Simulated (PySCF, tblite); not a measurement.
**C₃H₁₂AsBO: geometry, infrared bands and NMR shifts**

Wanted: the infrared bands and NMR shifts of C₃H₁₂AsBO (`[H][As@OH25+]([H])([H])[B@@-](C)(O)CC`), by calculation.

Programs: tblite 0.8.0 and PySCF 2.14.0, with density-fitted response routines of our own. Each step states its level of theory. These are calculated values for one molecule in the gas phase, unless marked as measured. Atoms are numbered from 0 throughout.

## 1. Starting geometry

18 atoms, charge 0, multiplicity 1; geometry from: force field or distance geometry start.

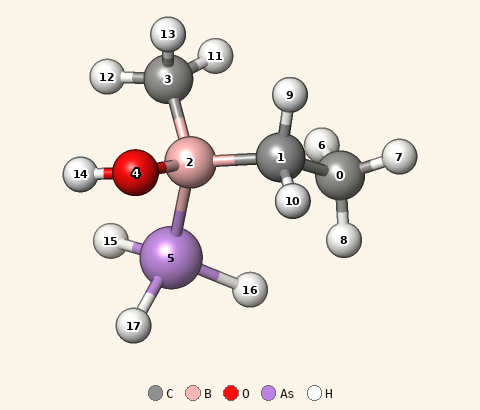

As it starts; carbon grey, boron pink, oxygen red, arsenic purple, hydrogen white, atoms numbered.

## 2. Geometry optimisation with GFN2-xTB

Job settings and geometry (Å):

```
{"job": {"kind": "relax", "xc": "GFN2-xTB", "basis": "xTB"}, "charge": 0, "multiplicity": 1}
C      1.826500    -0.585400    -0.499500
C      0.436400    -0.582500    -1.124600
B     -0.656000     0.061300    -0.177100
C     -1.151100    -1.060900     0.806200
O     -1.849800     0.474000    -0.957900
As     0.023800     1.736100     0.742400
H      1.768300    -0.884600     0.556800
H      2.449800    -1.253700    -1.111600
H      2.303500     0.412600    -0.516800
H      0.108900    -1.636800    -1.319300
H      0.523300    -0.028600    -2.073300
H     -0.311800    -1.656700     1.260600
H     -1.868200    -0.707900     1.588800
H     -1.707900    -1.808100     0.186300
H     -2.495900     0.851300    -0.312800
H     -0.481200     1.907900     2.215000
H      1.592400     1.808700     0.800200
H     -0.519800     2.959600    -0.075100
```

Command:

```bash
$ OMP_NUM_THREADS=1 python probes_run.py task.json out
```

This one command runs all jobs of the session in turn.

What it wrote:

```text
step      E/eV     max force
  0    -548.37355    2.154
  1    -548.63184    1.586
  2    -548.92178    1.100
  3    -549.12197    1.301
  4    -549.34518    1.226
  5    -549.48751    1.104
  6    -549.62633    0.896
  7    -549.72649    1.388
  8    -549.87660    1.736
  9    -549.99974    1.513
 10    -550.13649    1.150
 11    -550.25123    0.805
 12    -550.33004    0.483
 13    -550.37830    0.413
 14    -550.40622    0.307
 15    -550.42577    0.275
 16    -550.44130    0.258
 17    -550.45390    0.341
 18    -550.46595    0.276
 19    -550.47552    0.168
 20    -550.48119    0.161
 21    -550.48474    0.143
 22    -550.48857    0.139
 23    -550.49336    0.128
 24    -550.49724    0.127
 25    -550.49962    0.118
 26    -550.50137    0.109
 27    -550.50353    0.094
 28    -550.50601    0.106
 29    -550.50826    0.104
 30    -550.51012    0.088
 31    -550.51210    0.093
 32    -550.51470    0.111
 33    -550.51816    0.150
 34    -550.52274    0.178
 35    -550.52870    0.225
 36    -550.53579    0.272
 37    -550.54286    0.220
 38    -550.54867    0.185
 39    -550.55279    0.159
 40    -550.55630    0.110
 41    -550.55902    0.098
 42    -550.56082    0.080
 43    -550.56218    0.099
 44    -550.56383    0.079
 45    -550.56603    0.095
 46    -550.56876    0.104
 47    -550.57076    0.107
 48    -550.57333    0.117
 49    -550.57554    0.098
 50    -550.57705    0.069
 51    -550.57781    0.070
 52    -550.57831    0.048
 53    -550.57876    0.046
 54    -550.57921    0.055
 55    -550.57967    0.055
 56    -550.58002    0.041
 57    -550.58031    0.048
 58    -550.58060    0.045
 59    -550.58097    0.064
 60    -550.58143    0.066
 61    -550.58193    0.043
 62    -550.58232    0.042
 63    -550.58262    0.036
 64    -550.58289    0.035
 65    -550.58316    0.032
 66    -550.58336    0.029
 67    -550.58348    0.027
 68    -550.58358    0.024
 69    -550.58368    0.024
 70    -550.58379    0.019
 71    -550.58388    0.018
 72    -550.58395    0.020
 73    -550.58404    0.022
 74    -550.58420    0.033
 75    -550.58447    0.047
 76    -550.58487    0.049
 77    -550.58533    0.048
 78    -550.58577    0.045
 79    -550.58622    0.053
 80    -550.58681    0.063
 81    -550.58764    0.069
 82    -550.58864    0.076
 83    -550.58971    0.079
 84    -550.59081    0.073
 85    -550.59188    0.091
 86    -550.59231    0.104
 87    -550.59328    0.052
 88    -550.59372    0.059
 89    -550.59413    0.046
 90    -550.59443    0.055
 91    -550.59503    0.068
 92    -550.59566    0.063
 93    -550.59645    0.068
 94    -550.59712    0.078
 95    -550.59810    0.091
 96    -550.59925    0.073
 97    -550.60101    0.077
 98    -550.60217    0.075
 99    -550.60391    0.137
100    -550.60547    0.150
101    -550.60830    0.120
102    -550.61045    0.099
103    -550.61253    0.151
104    -550.61513    0.114
105    -550.61681    0.215
106    -550.61933    0.075
107    -550.62027    0.113
108    -550.62143    0.105
109    -550.62235    0.075
110    -550.62334    0.076
111    -550.62438    0.086
112    -550.62569    0.090
113    -550.62742    0.113
114    -550.62892    0.120
115    -550.63113    0.112
116    -550.63388    0.170
117    -550.63916    0.218
118    -550.64430    0.151
119    -550.64911    0.312
120    -550.64795    0.466
121    -550.66173    0.195
122    -550.66666    0.178
123    -550.67459    0.202
124    -550.68286    0.172
125    -550.68637    0.235
126    -550.68814    0.204
127    -550.69079    0.130
128    -550.69232    0.097
129    -550.69414    0.080
130    -550.69535    0.132
131    -550.69649    0.077
132    -550.69760    0.082
133    -550.69919    0.112
134    -550.70016    0.117
135    -550.70136    0.114
136    -550.70293    0.117
137    -550.70536    0.110
138    -550.70801    0.131
139    -550.71078    0.180
140    -550.71307    0.231
141    -550.71611    0.143
142    -550.71878    0.107
143    -550.72075    0.114
144    -550.72272    0.114
145    -550.72483    0.141
146    -550.72674    0.152
147    -550.72874    0.078
148    -550.72981    0.078
149    -550.73047    0.060
150    -550.73113    0.069
151    -550.73197    0.065
152    -550.73274    0.052
153    -550.73315    0.078
154    -550.73355    0.073
155    -550.73398    0.064
156    -550.73444    0.047
157    -550.73481    0.032
158    -550.73507    0.045
159    -550.73525    0.037
160    -550.73542    0.032
161    -550.73559    0.035
162    -550.73584    0.031
163    -550.73609    0.037
164    -550.73635    0.041
165    -550.73668    0.041
166    -550.73713    0.048
167    -550.73767    0.051
168    -550.73817    0.049
169    -550.73857    0.039
170    -550.73890    0.039
171    -550.73921    0.040
172    -550.73949    0.036
173    -550.73969    0.027
174    -550.73983    0.020
175    -550.73994    0.022
176    -550.74007    0.022
177    -550.74022    0.027
178    -550.74038    0.034
179    -550.74061    0.035
180    -550.74091    0.043
181    -550.74130    0.048
182    -550.74169    0.048
183    -550.74218    0.071
184    -550.74285    0.071
185    -550.74408    0.107
186    -550.74469    0.055
187    -550.74558    0.056
188    -550.74636    0.110
189    -550.74719    0.052
190    -550.74781    0.051
191    -550.74915    0.090
192    -550.74967    0.059
193    -550.75014    0.041
194    -550.75076    0.045
195    -550.75093    0.057
196    -550.75110    0.046
197    -550.75133    0.042
198    -550.75144    0.031
199    -550.75164    0.030
200    -550.75186    0.027
201    -550.75215    0.043
202    -550.75262    0.055
203    -550.75315    0.116
204    -550.75414    0.105
205    -550.75495    0.150
206    -550.75607    0.078
207    -550.75658    0.123
208    -550.75723    0.069
209    -550.75778    0.058
210    -550.75829    0.045
211    -550.75858    0.038
212    -550.75877    0.028
213    -550.75885    0.043
214    -550.75889    0.027
215    -550.75898    0.013
216    -550.75901    0.014
217    -550.75907    0.017
218    -550.75913    0.016
219    -550.75923    0.018
220    -550.75930    0.017
221    -550.75935    0.020
222    -550.75939    0.015
223    -550.75944    0.014
224    -550.75948    0.013
225    -550.75952    0.020
226    -550.75957    0.019
227    -550.75963    0.013
228    -550.75967    0.011
229    -550.75970    0.010
230    -550.75972    0.008
```

Along the way: (not every step is listed)

| step | energy from step 0 (eV) | largest force (eV/Å) |
| --- | --- | --- |
| 0 | 0.0000 | 2.1536 |
| 1 | -0.2583 | 1.5857 |
| 2 | -0.5482 | 1.1001 |
| 3 | -0.7484 | 1.3006 |
| 4 | -0.9716 | 1.2255 |
| 5 | -1.1140 | 1.1039 |
| 6 | -1.2528 | 0.8959 |
| 7 | -1.3529 | 1.3877 |
| 8 | -1.5031 | 1.7365 |
| 29 | -2.1347 | 0.1035 |
| 50 | -2.2035 | 0.0690 |
| 71 | -2.2103 | 0.0181 |
| 92 | -2.2221 | 0.0632 |
| 113 | -2.2539 | 0.1127 |
| 134 | -2.3266 | 0.1167 |
| 155 | -2.3604 | 0.0643 |
| 176 | -2.3665 | 0.0222 |
| 197 | -2.3778 | 0.0416 |
| 218 | -2.3856 | 0.0162 |
| 225 | -2.3860 | 0.0197 |
| 226 | -2.3860 | 0.0191 |
| 227 | -2.3861 | 0.0127 |
| 228 | -2.3861 | 0.0112 |
| 229 | -2.3861 | 0.0105 |
| 230 | -2.3862 | 0.0077 |

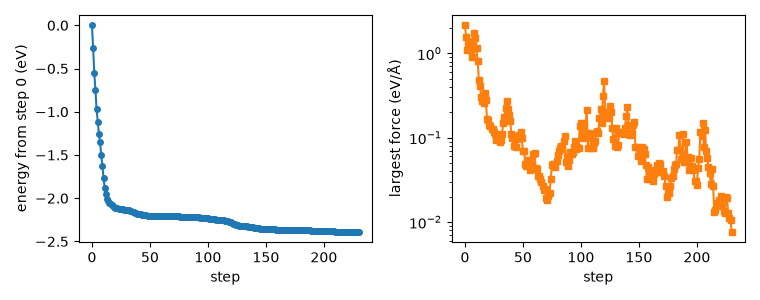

Energy and largest force along the relaxation.

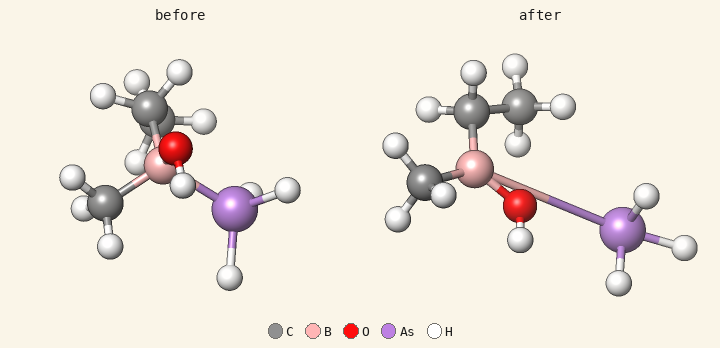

The geometry before (left) and after (right).

Distances of close pairs at the start and the end, largest changes first:

| bond | before (Å) | after (Å) | change (Å) |
| --- | --- | --- | --- |
| B2–As5 | 2.028 | 3.983 | +1.955 |
| B2–O4 | 1.485 | 1.342 | -0.143 |
| As5–H17 | 1.569 | 1.491 | -0.078 |
| As5–H15 | 1.566 | 1.496 | -0.070 |
| As5–H16 | 1.571 | 1.507 | -0.064 |
| C3–H11 | 1.125 | 1.090 | -0.036 |
| C3–H13 | 1.119 | 1.086 | -0.033 |
| C3–H12 | 1.119 | 1.089 | -0.029 |

The next job starts from the end point, and lists it.

## 3. Harmonic vibrations with GFN2-xTB

Job settings and geometry (Å):

```
{"job": {"kind": "ir", "xc": "GFN2-xTB", "basis": "xTB"}, "charge": 0, "multiplicity": 1}
C      1.682577    -0.294166    -0.984821
C      0.447828    -1.192050    -1.024895
B     -0.726146    -0.769470    -0.037140
C     -2.034905    -1.668915     0.112116
O     -0.584447     0.358295     0.675748
As     1.077239     2.526813     1.284887
H      2.109263    -0.284254     0.017083
H      2.440889    -0.640895    -1.683705
H      1.412826     0.729633    -1.242270
H      0.749019    -2.220723    -0.809691
H      0.057752    -1.212340    -2.046668
H     -2.037929    -2.169015     1.080135
H     -2.945208    -1.072218     0.069201
H     -2.111877    -2.442539    -0.645892
H     -1.312028     0.578428     1.260701
H     -0.069112     2.776045     2.213897
H      1.568471     3.919884     1.585606
H      0.267028     3.083805     0.164051
```

What it wrote:

```text
mode    cm-1     km/mol
  1     -27.0      0.57
  2      41.7      0.67
  3      57.7      0.35
  4      75.8      0.92
  5      80.6      0.05
  6     114.2      5.51
  7     193.5      0.66
  8     223.9      0.60
  9     226.4      0.61
 10     238.0      0.23
 11     322.3      1.84
 12     369.2      0.37
 13     450.8      2.67
 14     609.6    101.16
 15     702.1      1.86
 16     728.2      2.36
 17     860.7    112.34
 18     883.7      0.96
 19     943.7     95.74
 20     995.0      9.91
 21    1012.7    281.59
 22    1020.7      4.89
 23    1039.8    122.93
 24    1047.5    108.75
 25    1076.3     43.90
 26    1155.6    241.85
 27    1234.8      3.02
 28    1295.5    306.49
 29    1316.6     67.60
 30    1391.3     26.36
 31    1404.1      2.54
 32    1472.6      3.36
 33    1492.7      6.07
 34    1493.2      9.52
 35    1496.6      0.05
 36    1503.4      1.48
 37    1899.8    855.74
 38    1955.2    755.07
 39    1997.9    592.09
 40    2948.7     32.43
 41    2971.0     24.15
 42    3003.8     46.60
 43    3007.7     51.54
 44    3014.3     60.71
 45    3017.8     33.06
 46    3022.4     47.11
 47    3057.9     29.60
 48    3570.0     11.69
```

Which atoms move in the most intense modes:

| cm⁻¹ | km/mol | atoms |
| --- | --- | --- |
| 861 | 112.3 | H11 24 %, B2 18 %, H12 15 %, C3 13 % |
| 1013 | 281.6 | H17 37 %, H15 35 %, H16 22 % |
| 1040 | 122.9 | H17 47 %, H16 28 %, H15 23 % |
| 1156 | 241.8 | B2 44 %, H14 16 % |
| 1296 | 306.5 | B2 64 %, O4 18 % |
| 1900 | 855.7 | H16 98 % |
| 1955 | 755.1 | H15 95 % |
| 1998 | 592.1 | H17 95 % |

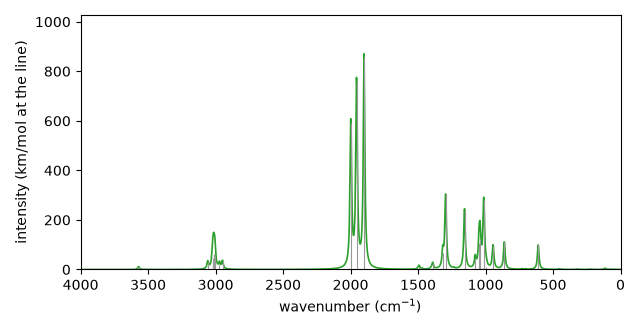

The infrared spectrum from these modes, unscaled. Lines are broadened to a width of 14 cm⁻¹ (Lorentzian).

The optimised geometry no longer has the bonds of the starting formula, so what follows describes that rearranged structure.

## 4. Shielding tensors: PBE0/pcSseg-1

The job, as its differences from that of step 3:

```diff
@@ -1,2 +1,2 @@
-{"job": {"kind": "ir", "xc": "GFN2-xTB", "basis": "xTB"}, "charge": 0, "multiplicity": 1}
+{"job": {"kind": "nmr", "xc": "PBE0", "basis": "pcSseg-1"}, "charge": 0, "multiplicity": 1}
 C      1.682577    -0.294166    -0.984821
```

With the program's defaults for keys left out, this is: GIAO PBE0/pcSseg-1 NMR shielding, non-relativistic, gas phase.

What it wrote:

```text
coarse grid: 62896 points
cycle   1  E = -2456.6121826792  dE = -5.620e-01  |g| = 9.696e-01  |ddm| = 3.478e+00
cycle   2  E = -2456.5281706403  dE =  8.401e-02  |g| = 1.084e+00  |ddm| = 1.263e+00
cycle   3  E = -2456.7234874680  dE = -1.953e-01  |g| = 2.293e-01  |ddm| = 8.602e-01
cycle   4  E = -2456.7319456136  dE = -8.458e-03  |g| = 5.572e-02  |ddm| = 1.537e-01
cycle   5  E = -2456.7325070992  dE = -5.615e-04  |g| = 9.152e-03  |ddm| = 4.699e-02
cycle   6  E = -2456.7325277244  dE = -2.063e-05  |g| = 1.753e-03  |ddm| = 1.001e-02
cycle   7  E = -2456.7325283413  dE = -6.169e-07  |g| = 5.803e-04  |ddm| = 1.766e-03
final grid: 133584 points
cycle   8  E = -2456.7325256394  dE = -3.050e-08  |g| = 6.532e-04  |ddm| = 1.689e-03
cycle   9  E = -2456.7325255986  dE =  4.081e-08  |g| = 7.831e-04  |ddm| = 1.153e-03
cycle  10  E = -2456.7325257406  dE = -1.420e-07  |g| = 4.505e-05  |ddm| = 6.125e-04
cycle  11  E = -2456.7325257409  dE = -3.547e-10  |g| = 1.138e-05  |ddm| = 3.522e-05
converged SCF energy = -2456.7325257409

GIAO shielding tensors (ppm)
atom      isotropic    diamagn.    paramagn.     s11        s22        s33       span
  0 C      172.831     247.577     -74.746    168.529    171.292    178.672     10.143
  1 C      166.551     252.647     -86.096    148.019    166.500    185.134     37.115
  2 B       47.188     189.745    -142.557     -3.040     46.392     98.212    101.252
  3 C      181.110     254.577     -73.467    172.713    173.795    196.822     24.109
  4 O      135.716     393.177    -257.462    -11.564    164.766    253.945    265.510
  5 As    1965.535    2874.687    -909.152   1870.833   2000.847   2024.926    154.092
  6 H       30.347      30.859      -0.512     26.545     29.133     35.364      8.819
  7 H       30.654      29.166       1.489     25.290     28.978     37.695     12.405
  8 H       30.497      31.680      -1.183     26.340     29.318     35.832      9.492
  9 H       30.567      31.421      -0.854     25.856     30.079     35.765      9.908
 10 H       30.641      31.605      -0.964     26.016     29.961     35.947      9.931
 11 H       31.533      30.412       1.121     27.956     29.277     37.365      9.409
 12 H       31.760      31.013       0.747     27.638     30.041     37.602      9.963
 13 H       31.189      30.630       0.558     26.809     30.211     36.546      9.738
 14 H       26.513      33.974      -7.460     20.721     27.807     31.013     10.291
 15 H       29.880      29.538       0.342     22.301     25.735     41.603     19.302
 16 H       29.717      27.992       1.724     22.233     23.251     43.665     21.433
 17 H       29.635      29.760      -0.125     22.771     25.419     40.715     17.944
```

It took 52 s on 1 thread of Arm Neoverse N1, shared host; peak memory 0.98 GiB.

The references, computed at this level on geometries of the same kind, shield at (ppm): 1H TMS 31.72, 13C TMS 186.9, 17O H2O 336.1, 11B BF3·OEt2 100.1, 75As AsH3 1989. Their shielding less the atom's gives the shift. The references are single molecules in the gas phase, so shifts against H2O, NH3, PH3, H3PO4 or CFCl3 are not on the usual liquid scales and can be off by tens of ppm. Shifts against hydride references such as AlH4− lie on their own scale. Each atom is listed at this fixed geometry, with no averaging over motion; a spectrum would average atoms that exchange fast.

| atoms | σ (ppm) | δ (ppm) |
| --- | --- | --- |
| C1 | 166.6 | 20.4 |
| C0 | 172.8 | 14.1 |
| C3 | 181.1 | 5.8 |
| H14 | 26.51 | 5.20 |
| H17 | 29.64 | 2.08 |
| H16 | 29.72 | 2.00 |
| H15 | 29.88 | 1.84 |
| H6 | 30.35 | 1.37 |
| H8 | 30.50 | 1.22 |
| H9 | 30.57 | 1.15 |
| H10 | 30.64 | 1.08 |
| H7 | 30.65 | 1.06 |
| H13 | 31.19 | 0.53 |
| H11 | 31.53 | 0.18 |
| H12 | 31.76 | -0.04 |
| B2 | 47.2 | 52.9 |
| O4 | 135.7 | 200.4 |
| As5 | 1966 | 23 |

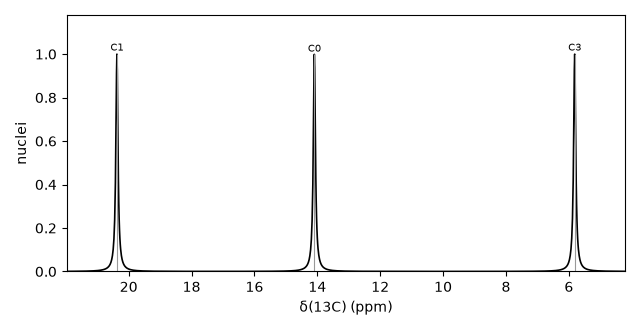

13C lines at the computed shifts, without couplings. Lines are broadened to a width of 0.08 ppm (Lorentzian).

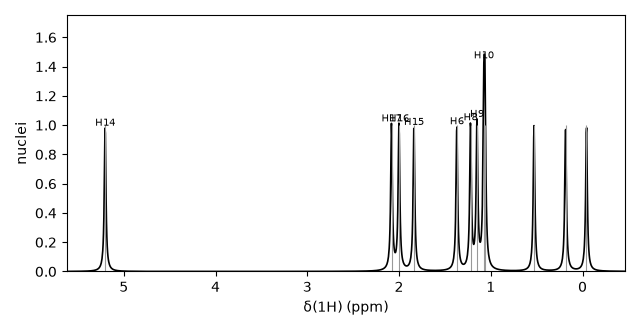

1H lines at the computed shifts, without couplings. Lines are broadened to a width of 0.02 ppm (Lorentzian).

The run also stored atomic charges by several schemes (e):

| atoms | Mulliken | IAO | Hirshfeld | ESP fit |
| --- | --- | --- | --- | --- |
| C0 | -0.27 | -0.40 | -0.13 | -0.22 |
| C1 | -0.50 | -0.41 | -0.14 | 0.06 |
| B2 | 0.52 | 0.42 | 0.23 | 0.59 |
| C3 | -0.55 | -0.60 | -0.20 | -0.75 |
| O4 | -0.40 | -0.50 | -0.20 | -0.65 |
| As5 | -0.12 | 0.10 | 0.10 | -0.04 |

Mulliken charges:

C0 -0.27; C1 -0.50; B2 0.52; C3 -0.55; O4 -0.40; As5 -0.12; H6 0.12; H7 0.11; H8 0.11; H9 0.13; H10 0.13; H11 0.13; H12 0.12; H13 0.13; H14 0.25; H15 0.02; H16 0.02; H17 0.04

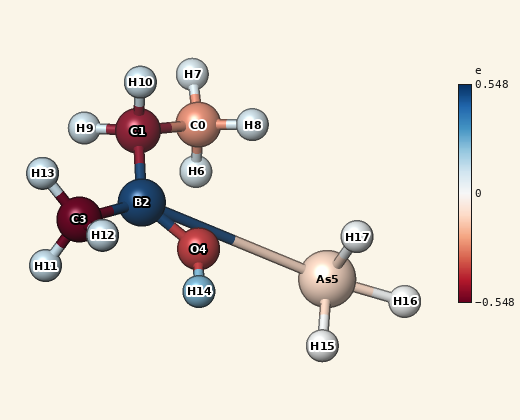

Mulliken charges, as colours on the atoms.

Mayer bond orders: C0–C1 1.06, C1–B2 0.97, B2–C3 1.01, B2–O4 1.27, B2–As5 -0.01.

## 5. What came out

| quantity | value |
| --- | --- |
| strongest single infrared mode (GFN2-xTB) | 1900 cm⁻¹, 856 km/mol |
| zero-point energy (GFN2-xTB) | 88.7 kcal/mol |
| 13C shifts against TMS (PBE0/pcSseg-1) | 20.4, 14.1, 5.8 ppm |
| 1H shifts against TMS (PBE0/pcSseg-1) | 5.20, 2.08, 2.00, 1.84, 1.37, 1.22, 1.15, 1.08, 1.06, 0.53, 0.18, -0.04 ppm |
| 11B shifts against BF3·OEt2 (PBE0/pcSseg-1) | 52.9 ppm |
| 17O shifts against H2O (PBE0/pcSseg-1) | 200.4 ppm |
| 75As shifts against AsH3 (PBE0/pcSseg-1) | 23 ppm |

**Reading.** Over 230 steps the energy fell by 2.386 eV; of the close pairs, B2–As5 changed most, 2.028 to 3.983 Å. The lowest mode is imaginary (27i cm⁻¹), so the xTB geometry is not a minimum. The strongest single mode, at 1900 cm⁻¹, moves mainly H16. GFN2-xTB is a fitted tight-binding method: band positions and strengths are rough. Its intensities can rank the bands wrongly. The structure rearranged or came apart on optimisation; the results belong to the end geometry, not to the formula as drawn. Shifts at one fixed geometry are not the observed spectrum, which averages over the motion. At PBE0/pcSseg-1: The largest span, 266 ppm, is at O4, where the paramagnetic term is -257 ppm. Spin-orbit coupling is left out, which matters for shieldings and couplings at and beside the heavy atoms.
